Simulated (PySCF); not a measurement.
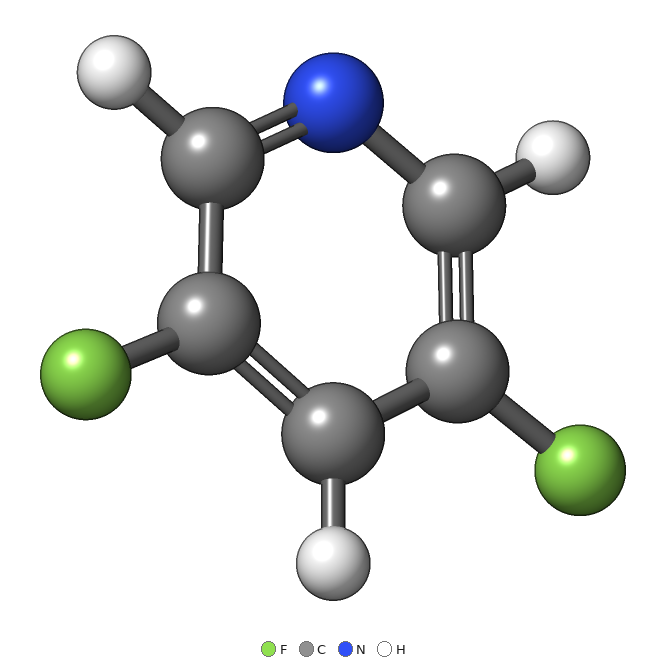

A ball-and-stick model of a molecule.

Computed geometry: PBE0-D3(BJ)/def2-SVP optimisation. No frequency run is at hand to confirm it as a minimum.

Description:

It has 11 atoms: 5 carbon, 3 hydrogen, 2 fluorine and 1 nitrogen (C₅H₃F₂N). Its SMILES string is `Fc1cncc(F)c1`. Independent rings (smallest set): 1 of 6 members, 1 of them aromatic. Among its groups: C–F bond. This geometry has C2v symmetry. All atoms lie on one plane. Coordination: 5 C trigonal planar; 1 N bent.

The parts below concern this one geometry. Atoms keep their numbers from picture to picture.

Levels of theory compared

No frequency run is at hand to confirm it as a minimum. Program: PySCF 2.14.0.

Tabulate dipole (D), HOMO energy (eV) at these levels: B3LYP/pcJ-1; CAM-B3LYP/def2-SVPD; HF/pcSseg-2; PBE0/pcSseg-1.

```tsv
level	dipole (D)	HOMO energy (eV)
B3LYP/pcJ-1	0.98	−7.52
CAM-B3LYP/def2-SVPD	0.90	−9.01
HF/pcSseg-2	0.81	−9.78
PBE0/pcSseg-1	1.01	−7.75
```

NMR shielding

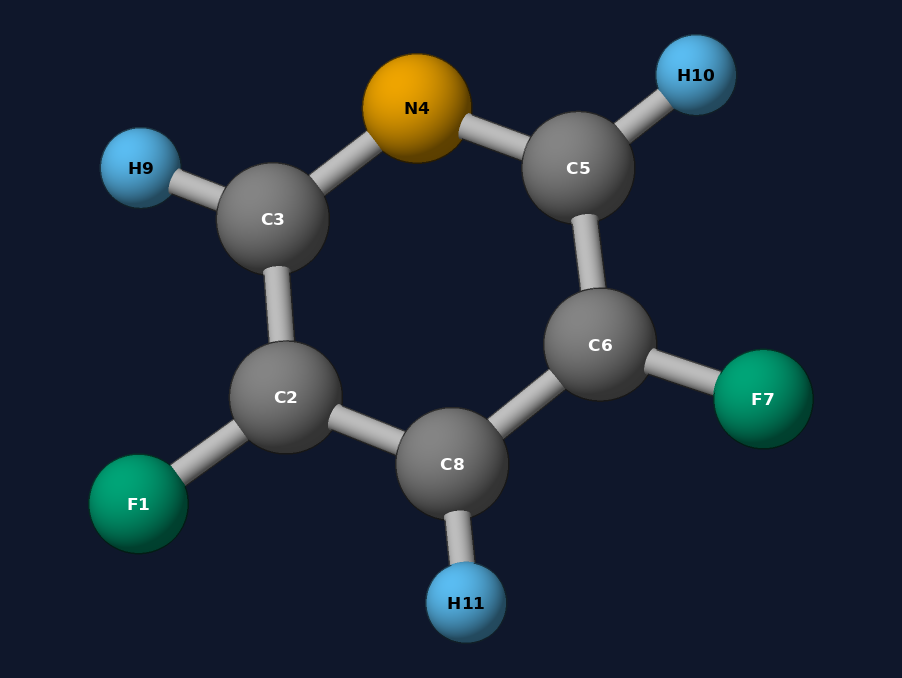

The questions are on isotropic NMR shieldings of the C atoms. No frequency run is at hand to confirm it as a minimum. Level of theory: GIAO HF/pcSseg-2 NMR shielding, non-relativistic, gas phase (PySCF 2.14.0).

List the isotropic NMR shieldings of the C atoms.

```json
{"atom": "C2", "σ (ppm)": "24.8"}
{"atom": "C3", "σ (ppm)": "47.4"}
{"atom": "C5", "σ (ppm)": "47.4"}
{"atom": "C6", "σ (ppm)": "24.8"}
{"atom": "C8", "σ (ppm)": "70.1"}
```

Excitation

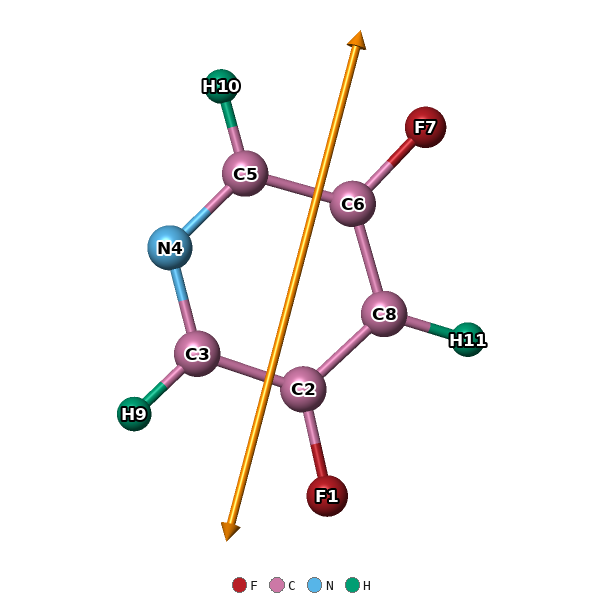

The double arrow shows the direction of the transition dipole to excited singlet state 7 (its length means nothing). No frequency run is at hand to confirm it as a minimum. Method: TDDFT CAM-B3LYP/def2-SVPD, vertical, gas phase, core orbitals frozen in the response (PySCF 2.14.0).

> How is the transition polarised?

In the molecular plane, close to the long direction F1···F7.

> Give its energy, strength and character.

7.55 eV (164 nm), oscillator strength 0.46, mainly HOMO−2 → LUMO+1 (weight 0.82); transition dipole 4.00 D.

Wall time of the runs with 11 atoms in the input: PBE0/pcSseg-1 NMR shielding, 11 s; HF/pcSseg-2 NMR shielding, 24 s; PBE0-D3(BJ)/def2-SVP geometry optimisation, 25 s; B3LYP/pcJ-1 indirect spin-spin coupling, 36 s; TDDFT CAM-B3LYP/def2-SVPD, 1.8 min. They ran on one thread (processor not recorded). The times give a sense of scale, and aren't a controlled comparison.
